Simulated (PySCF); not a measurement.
EPR calculation of C5H10O (charge +1)

The run: EPR calculation of C5H10O, charge +1, multiplicity 2, SMILES [CH2+][C](C)OCC. Method and program: UKS B3LYP, pcH-1 on C H O, non-relativistic, mean-field spin-orbit, GIAO (PySCF 2.14.0).

It belongs to a series of runs on one base structure; here: electron removed.

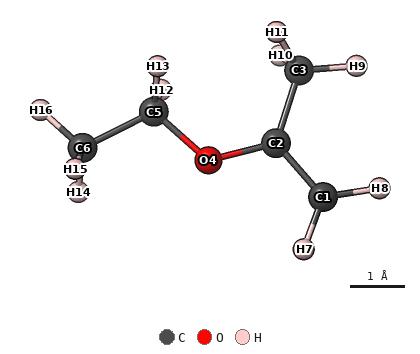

Fig. 1: The structure as given in the input (ball-and-stick view, seen at a tilt; atoms are numbered from 1 in the order of the input).

### The input
```
{"job": {"kind": "epr", "basis": "pcH-1"}, "charge": 1, "multiplicity": 2}
C     -1.912689     1.357050    -0.678384
C     -1.099224     0.313879    -0.284219
C     -1.603464    -1.058689    -0.070711
O      0.167321     0.611795    -0.106600
C      1.126773    -0.334115     0.293680
C      2.483351     0.321309     0.406656
H     -1.499131     2.342703    -0.821490
H     -2.965192     1.213874    -0.849699
H     -2.669761    -1.123152    -0.262121
H     -1.083775    -1.767097    -0.722390
H     -1.407832    -1.386750     0.954280
H      1.154313    -1.164982    -0.431623
H      0.828545    -0.780995     1.257329
H      2.790572     0.744194    -0.548239
H      2.462813     1.132281     1.132520
H      3.219781    -0.412359     0.719601
```

The first line tells a small driver script what to run in PySCF; the rest is the geometry in Å.

Run on 1 CPU thread, shared host.

Launch command:
```bash
OMP_NUM_THREADS=1 python <driver script> task.json out
```

### Output
```
UKS, coarse grid
  cycle   1  E = -271.41168155  |g| = 4.03e-01
  cycle   2  E = -271.30905649  |g| = 6.65e-01
  cycle   3  E = -271.47050789  |g| = 1.39e-01
  cycle   4  E = -271.47794805  |g| = 4.21e-02
  cycle   5  E = -271.47867195  |g| = 9.27e-03
  cycle   6  E = -271.47871531  |g| = 5.04e-03
  cycle   7  E = -271.47873024  |g| = 1.55e-03
  cycle   8  E = -271.47873302  |g| = 4.73e-04
UKS, final grid
  cycle   1  E = -271.47866691  |g| = 4.71e-04
  cycle   2  E = -271.47866678  |g| = 7.75e-04
  cycle   3  E = -271.47866704  |g| = 1.60e-04
  cycle   4  E = -271.47866705  |g| = 5.02e-05
  cycle   5  E = -271.47866705  |g| = 2.20e-05
E = -271.47866705 Eh   <S^2> = 0.7573 (exact 0.7500)
g shifts (ppm)      1          2          3
  rmc          -189       -189       -189
  gc             -3         39         38
  oz_so          -1       1528       3651
  total        -194       1378       3499
hyperfine (MHz)  atom isotope    a_iso     a_fc   dipolar eigenvalues
    0   13C      52.01      52.01    -56.57    -55.92    112.49
    1   13C     -24.55     -24.55     -8.54     -3.76     12.30
    2   13C      -4.69      -4.69     -1.90      0.12      1.78
    3   17O     -27.79     -27.79    -87.28     42.62     44.66
    4   13C     -10.53     -10.53     -2.89      0.30      2.59
    5   13C      -0.71      -0.71     -0.43     -0.39      0.82
    6    1H     -45.66     -45.66    -24.78     -4.04     28.82
    7    1H     -47.11     -47.11    -26.69     -3.42     30.10
    8    1H      -1.18      -1.18     -3.09     -2.29      5.37
    9    1H      32.21      32.21     -2.95     -1.64      4.58
   10    1H      32.17      32.17     -2.95     -1.64      4.58
   11    1H      62.56      62.56     -3.68     -1.28      4.97
   12    1H      62.73      62.73     -3.68     -1.29      4.97
   13    1H       1.64       1.64     -1.57     -1.42      2.98
   14    1H       1.61       1.61     -1.57     -1.42      2.99
   15    1H      -1.20      -1.20     -0.95     -0.95      1.90
```

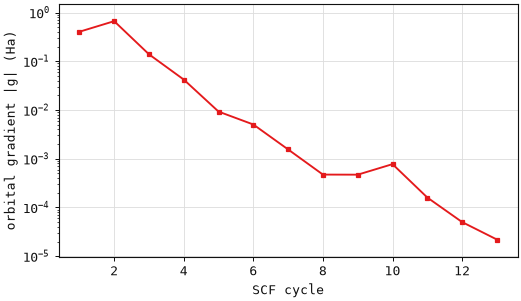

Fig. 2: Convergence of the self-consistent field: orbital gradient |g| against the SCF cycle. All cycles printed in the log are drawn one after another.

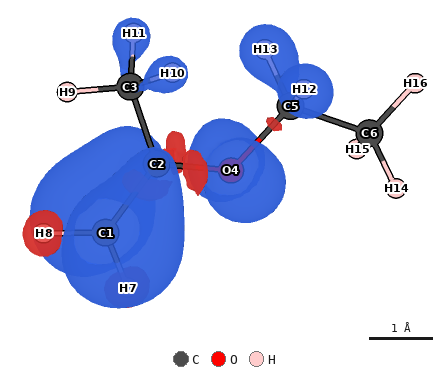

Fig. 3: Isosurfaces of the spin density at +0.015 (blue) and −0.015 e/Å³ (red), seen at an oblique angle. The unpaired spin (1 electron) lies mostly on C1 (about 0.5), O4 (about 0.2) and C2 (about 0.1), in electrons by Hirshfeld's partition.

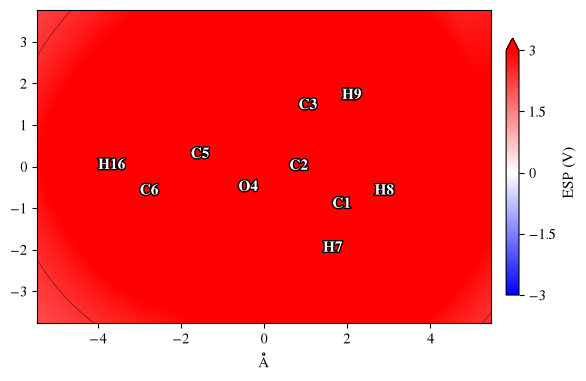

Fig. 4: Molecular electrostatic potential on the plane of atoms C2, C1 and H7. The section cuts through C, O and H sites. The potential has no marked negative region in this plane.

### Summary

```json
{"quantity": "outcome", "value": "converged"}
{"quantity": "total energy", "value": "−271.478667 hartree"}
{"quantity": "⟨S²⟩", "value": "0.757"}
{"quantity": "isotropic g", "value": "2.0039"}
{"quantity": "wall time", "value": "53 s"}
{"quantity": "peak memory", "value": "0.98 GiB"}
```

Hardware: one thread of Arm Neoverse V2. The machine was shared with other jobs.
